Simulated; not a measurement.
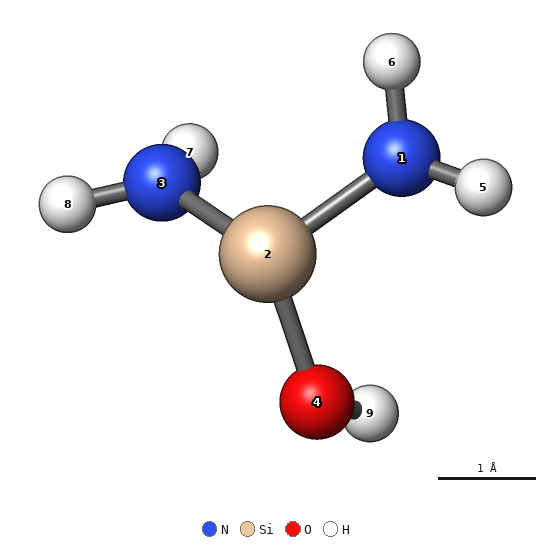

Figure 1. The structure as given in the input (ball-and-stick view, seen at a tilt; atoms are numbered from 1 in the order of the input). Bond lengths as drawn: H–N 1.01 Å, H–O 0.96 Å, N–Si 1.71 Å and O–Si 1.65 Å.

## Run report: SiN$_{2}$H$_{5}$O, geometry relaxation (part 1 of 2)

SiN$_{2}$H$_{5}$O, multiplicity 2, computed with r2SCAN/def2-SVP, UKS.

Figures and captions count atoms from 1; the log counts them from 0 in places.

The input:
```yaml
crystal:
  periodic: [false, false, false]
  atoms:
    - {symbol: N, position_ang: [-0.775500, 1.215500, -0.137800]}
    - {symbol: Si, position_ang: [0.492300, 0.085700, 0.087100]}
    - {symbol: N, position_ang: [-0.248600, -1.249800, 0.847400]}
    - {symbol: O, position_ang: [1.206700, -0.118300, -1.384200]}
    - {symbol: H, position_ang: [-0.620700, 2.036300, -0.700200]}
    - {symbol: H, position_ang: [-1.413200, 1.405300, 0.618200]}
    - {symbol: H, position_ang: [-1.123500, -1.625000, 0.519700]}
    - {symbol: H, position_ang: [0.302300, -1.942900, 1.325300]}
    - {symbol: H, position_ang: [0.620800, -0.317400, -2.116600]}
basis:
  gaussian:
    orbitals: def2-SVP
magnetization:
  spin_polarized: true
  initial_magnetization: 1
hamiltonian:
  xc: r2scan
relax: {}
```

Machine: 1 thread of Arm Neoverse V2, 112 GiB of memory available, shared host.

Launched with:
```bash
dft run job.yaml --threads 1 --pin off --max-ram 3480MiB --events-out events.jsonl --progress --plain --runs-dir runs
```

What the program printed:
```
The last accepted step is kept in runs//last_step.txt (removed where the run ends without a failure and the disk answers)
Functional definition: r2SCAN
  name "r2SCAN"
  parameter k0 = 0.174
  parameter k1 = 0.065
  parameter a1 = 4.9479
  exchange = r2scan_x(k0 = k0, k1 = k1, a1 = a1)
  correlation = r2scan_c
973 factors; their error is unknown
mean field evaluation 1: about -12962.7347 eV, gradient 6.3e1 eV
mean field evaluation 2: about -12937.0929 eV, gradient 9.4e1 eV
mean field evaluation 4: about -12977.4300 eV, gradient 6.8e0 eV
mean field evaluation 8: about -12977.6270 eV, gradient 3.0e-1 eV
mean field evaluation 16: about -12977.5678 eV, gradient 2.0e-4 eV
mean field -12977.56779778 eV, -476.9168200570 hartree, gradient 1.8e-5 eV, S^2 0.752237; 0 other end points of the search recorded, 0 dependent functions left out
the calculation of the forces begins
reference -12977.56780906 eV, -476.9168204715 hartree; 21, 20 occupied and 64, 65 virtual orbitals, 973 factors
relax step   1: F+E_penalty+E_count = -12977.56779778 eV  Δ(F+E_penalty+E_count) = +0.000e0 eV  max|allowed force component| = 7.243e-1 eV/Å  Δτ_max = 0.0000 Å  (32 SCF iters, accepted)
these checks for a lower state are left out or cut short: starts, cluster_reference, orbital_swaps, neighbouring_geometries, increment
973 factors; their error is unknown
mean field -12977.60028295 eV, -476.9180138650 hartree, gradient 1.4e-5 eV, S^2 0.752325; 0 other end points of the search recorded, 0 dependent functions left out
[... from here on the field's lines of each further geometry are left out, up to the last ...]
relax step   2: F+E_penalty+E_count = -12977.60028295 eV  Δ(F+E_penalty+E_count) = -3.249e-2 eV  max|allowed force component| = 3.966e-1 eV/Å  Δτ_max = 0.0186 Å  (34 SCF iters, accepted)
relax step   3: F+E_penalty+E_count = -12977.61142200 eV  Δ(F+E_penalty+E_count) = -1.114e-2 eV  max|allowed force component| = 6.218e-2 eV/Å  Δτ_max = 0.0200 Å  (34 SCF iters, accepted)
relax step   4: F+E_penalty+E_count = -12977.61248195 eV  Δ(F+E_penalty+E_count) = -1.060e-3 eV  max|allowed force component| = 4.250e-2 eV/Å  Δτ_max = 0.0101 Å  (34 SCF iters, accepted)
relax step   5: F+E_penalty+E_count = -12977.61280139 eV  Δ(F+E_penalty+E_count) = -3.194e-4 eV  max|allowed force component| = 9.813e-2 eV/Å  Δτ_max = 0.0435 Å  (33 SCF iters, accepted)
relax step   6: F+E_penalty+E_count = -12977.61371060 eV  Δ(F+E_penalty+E_count) = -9.092e-4 eV  max|allowed force component| = 1.653e-2 eV/Å  Δτ_max = 0.0173 Å  (34 SCF iters, accepted)
relax step   7: F+E_penalty+E_count = -12977.61381977 eV  Δ(F+E_penalty+E_count) = -1.092e-4 eV  max|allowed force component| = 1.486e-2 eV/Å  Δτ_max = 0.0114 Å  (34 SCF iters, accepted)
relax step   8: F+E_penalty+E_count = -12977.61402536 eV  Δ(F+E_penalty+E_count) = -2.056e-4 eV  max|allowed force component| = 1.751e-2 eV/Å  Δτ_max = 0.0145 Å  (34 SCF iters, accepted)
relax step   9: F+E_penalty+E_count = -12977.61377737 eV  Δ(F+E_penalty+E_count) = +2.480e-4 eV  max|allowed force component| = 2.455e-1 eV/Å  Δτ_max = 0.0767 Å  (32 SCF iters, rejected (line search))
relax step  10: F+E_penalty+E_count = -12977.61448781 eV  Δ(F+E_penalty+E_count) = -4.624e-4 eV  max|allowed force component| = 2.813e-2 eV/Å  Δτ_max = 0.0333 Å  (33 SCF iters, accepted)
relax step  11: F+E_penalty+E_count = -12977.61154944 eV  Δ(F+E_penalty+E_count) = +2.938e-3 eV  max|allowed force component| = 4.846e-1 eV/Å  Δτ_max = 0.0976 Å  (32 SCF iters, rejected (line search))
relax step  12: F+E_penalty+E_count = -12977.61537107 eV  Δ(F+E_penalty+E_count) = -8.833e-4 eV  max|allowed force component| = 8.629e-2 eV/Å  Δτ_max = 0.0488 Å  (31 SCF iters, accepted)
relax step  13: F+E_penalty+E_count = -12977.61603499 eV  Δ(F+E_penalty+E_count) = -6.639e-4 eV  max|allowed force component| = 1.983e-1 eV/Å  Δτ_max = 0.0482 Å  (31 SCF iters, accepted)
relax step  14: F+E_penalty+E_count = -12977.61701105 eV  Δ(F+E_penalty+E_count) = -9.761e-4 eV  max|allowed force component| = 1.904e-1 eV/Å  Δτ_max = 0.0344 Å  (33 SCF iters, accepted)
relax step  15: F+E_penalty+E_count = -12977.62492493 eV  Δ(F+E_penalty+E_count) = -7.914e-3 eV  max|allowed force component| = 3.002e-1 eV/Å  Δτ_max = 0.1125 Å  (33 SCF iters, accepted)
relax step  16: F+E_penalty+E_count = -12977.56697279 eV  Δ(F+E_penalty+E_count) = +5.795e-2 eV  max|allowed force component| = 1.572e0 eV/Å  Δτ_max = 0.1679 Å  (37 SCF iters, rejected (line search))
relax step  17: F+E_penalty+E_count = -12977.63272145 eV  Δ(F+E_penalty+E_count) = -7.797e-3 eV  max|allowed force component| = 2.475e-1 eV/Å  Δτ_max = 0.0839 Å  (32 SCF iters, accepted)
relax step  18: F+E_penalty+E_count = -12977.64036479 eV  Δ(F+E_penalty+E_count) = -7.643e-3 eV  max|allowed force component| = 4.692e-1 eV/Å  Δτ_max = 0.0825 Å  (33 SCF iters, accepted)
relax step  19: F+E_penalty+E_count = -12977.64269466 eV  Δ(F+E_penalty+E_count) = -2.330e-3 eV  max|allowed force component| = 6.498e-1 eV/Å  Δτ_max = 0.1266 Å  (33 SCF iters, accepted)
relax step  20: F+E_penalty+E_count = -12977.65740321 eV  Δ(F+E_penalty+E_count) = -1.471e-2 eV  max|allowed force component| = 1.623e-1 eV/Å  Δτ_max = 0.0342 Å  (33 SCF iters, accepted)
relax step  21: F+E_penalty+E_count = -12977.65998341 eV  Δ(F+E_penalty+E_count) = -2.580e-3 eV  max|allowed force component| = 1.279e-1 eV/Å  Δτ_max = 0.0343 Å  (33 SCF iters, accepted)
relax step  22: F+E_penalty+E_count = -12977.66188960 eV  Δ(F+E_penalty+E_count) = -1.906e-3 eV  max|allowed force component| = 3.317e-1 eV/Å  Δτ_max = 0.0592 Å  (32 SCF iters, accepted)
relax step  23: F+E_penalty+E_count = -12977.66367641 eV  Δ(F+E_penalty+E_count) = -1.787e-3 eV  max|allowed force component| = 1.309e-1 eV/Å  Δτ_max = 0.0146 Å  (33 SCF iters, accepted)
relax step  24: F+E_penalty+E_count = -12977.66596774 eV  Δ(F+E_penalty+E_count) = -2.291e-3 eV  max|allowed force component| = 2.442e-1 eV/Å  Δτ_max = 0.0523 Å  (32 SCF iters, accepted)
relax step  25: F+E_penalty+E_count = -12977.58783204 eV  Δ(F+E_penalty+E_count) = +7.814e-2 eV  max|allowed force component| = 2.142e0 eV/Å  Δτ_max = 0.1951 Å  (38 SCF iters, rejected (line search))
relax step  26: F+E_penalty+E_count = -12977.66654969 eV  Δ(F+E_penalty+E_count) = -5.819e-4 eV  max|allowed force component| = 1.283e-1 eV/Å  Δτ_max = 0.0725 Å  (32 SCF iters, accepted)
relax step  27: F+E_penalty+E_count = -12977.67012391 eV  Δ(F+E_penalty+E_count) = -3.574e-3 eV  max|allowed force component| = 1.001e-1 eV/Å  Δτ_max = 0.0336 Å  (32 SCF iters, accepted)
relax step  28: F+E_penalty+E_count = -12977.67031202 eV  Δ(F+E_penalty+E_count) = -1.881e-4 eV  max|allowed force component| = 1.391e-1 eV/Å  Δτ_max = 0.0693 Å  (32 SCF iters, accepted)
relax step  29: F+E_penalty+E_count = -12977.66936015 eV  Δ(F+E_penalty+E_count) = +9.519e-4 eV  max|allowed force component| = 3.254e-1 eV/Å  Δτ_max = 0.0480 Å  (32 SCF iters, rejected (line search))
relax step  30: F+E_penalty+E_count = -12977.67325922 eV  Δ(F+E_penalty+E_count) = -2.947e-3 eV  max|allowed force component| = 1.353e-1 eV/Å  Δτ_max = 0.0235 Å  (32 SCF iters, accepted)
relax step  31: F+E_penalty+E_count = -12977.67725574 eV  Δ(F+E_penalty+E_count) = -3.997e-3 eV  max|allowed force component| = 6.695e-2 eV/Å  Δτ_max = 0.0903 Å  (32 SCF iters, accepted)
relax step  32: F+E_penalty+E_count = -12977.68006251 eV  Δ(F+E_penalty+E_count) = -2.807e-3 eV  max|allowed force component| = 1.141e-1 eV/Å  Δτ_max = 0.1181 Å  (33 SCF iters, accepted)
relax step  33: F+E_penalty+E_count = -12977.68042465 eV  Δ(F+E_penalty+E_count) = -3.621e-4 eV  max|allowed force component| = 2.423e-1 eV/Å  Δτ_max = 0.0942 Å  (33 SCF iters, accepted)
relax step  34: F+E_penalty+E_count = -12977.68383384 eV  Δ(F+E_penalty+E_count) = -3.409e-3 eV  max|allowed force component| = 2.216e-1 eV/Å  Δτ_max = 0.0325 Å  (32 SCF iters, accepted)
relax step  35: F+E_penalty+E_count = -12977.68673940 eV  Δ(F+E_penalty+E_count) = -2.906e-3 eV  max|allowed force component| = 2.103e-1 eV/Å  Δτ_max = 0.0580 Å  (33 SCF iters, accepted)
relax step  36: F+E_penalty+E_count = -12977.68542467 eV  Δ(F+E_penalty+E_count) = +1.315e-3 eV  max|allowed force component| = 4.378e-1 eV/Å  Δτ_max = 0.0575 Å  (32 SCF iters, rejected (line search))
relax step  37: F+E_penalty+E_count = -12977.69078713 eV  Δ(F+E_penalty+E_count) = -4.048e-3 eV  max|allowed force component| = 8.578e-2 eV/Å  Δτ_max = 0.0281 Å  (33 SCF iters, accepted)
relax step  38: F+E_penalty+E_count = -12977.69666638 eV  Δ(F+E_penalty+E_count) = -5.879e-3 eV  max|allowed force component| = 2.486e-1 eV/Å  Δτ_max = 0.1000 Å  (33 SCF iters, accepted)
relax step  39: F+E_penalty+E_count = -12977.69996853 eV  Δ(F+E_penalty+E_count) = -3.302e-3 eV  max|allowed force component| = 2.153e-1 eV/Å  Δτ_max = 0.0183 Å  (31 SCF iters, accepted)
relax step  40: F+E_penalty+E_count = -12977.69769307 eV  Δ(F+E_penalty+E_count) = +2.275e-3 eV  max|allowed force component| = 2.657e-1 eV/Å  Δτ_max = 0.0777 Å  (33 SCF iters, rejected (line search))
relax step  41: F+E_penalty+E_count = -12977.70244171 eV  Δ(F+E_penalty+E_count) = -2.473e-3 eV  max|allowed force component| = 5.944e-2 eV/Å  Δτ_max = 0.0389 Å  (32 SCF iters, accepted)
relax step  42: F+E_penalty+E_count = -12977.70056676 eV  Δ(F+E_penalty+E_count) = +1.875e-3 eV  max|allowed force component| = 1.363e-1 eV/Å  Δτ_max = 0.0463 Å  (32 SCF iters, rejected (line search))
relax step  43: F+E_penalty+E_count = -12977.70291551 eV  Δ(F+E_penalty+E_count) = -4.738e-4 eV  max|allowed force component| = 2.177e-2 eV/Å  Δτ_max = 0.0202 Å  (33 SCF iters, accepted)
the calculation of the forces begins
reference -12977.70297575 eV, -476.9217877557 hartree; 21, 20 occupied and 64, 65 virtual orbitals, 973 factors
relax step  44: F+E_penalty+E_count = -12977.70296484 eV  Δ(F+E_penalty+E_count) = -4.933e-5 eV  max|allowed force component| = 9.410e-3 eV/Å  Δτ_max = 0.0059 Å  (27 SCF iters, accepted)
```

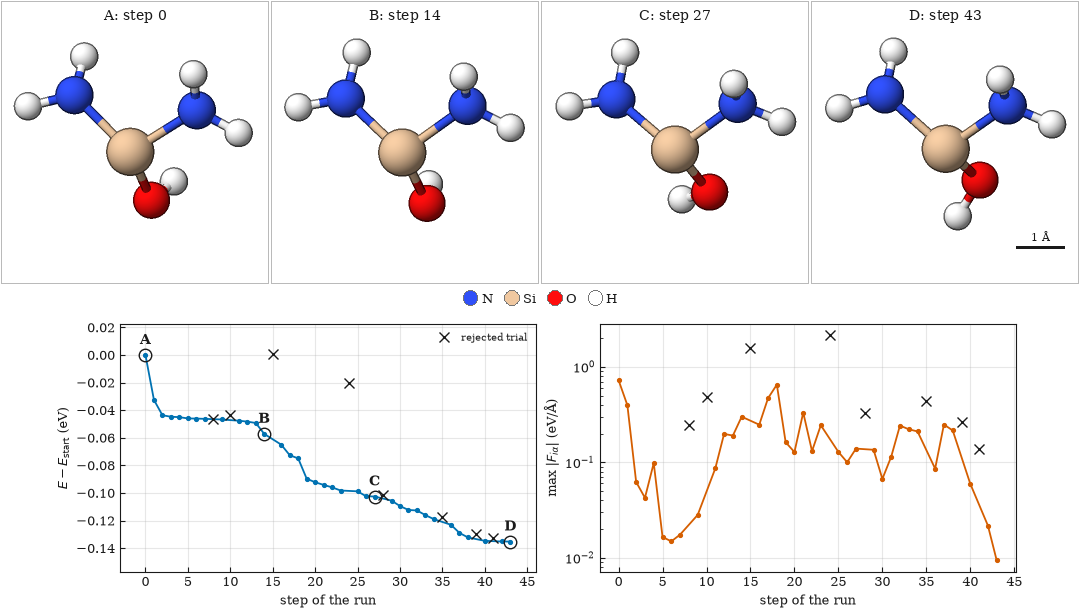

Figure 2. Frames of the relaxation (ball-and-stick view, seen at a tilt) above the curves, on which the letters mark them (the first geometry is step 0 here and step 1 in the log).

The run behind this (9 atoms in its input) needed 6.7 min of wall time on one thread of Arm Neoverse V2. The machine was shared, so the time is rough. The program was a development build.
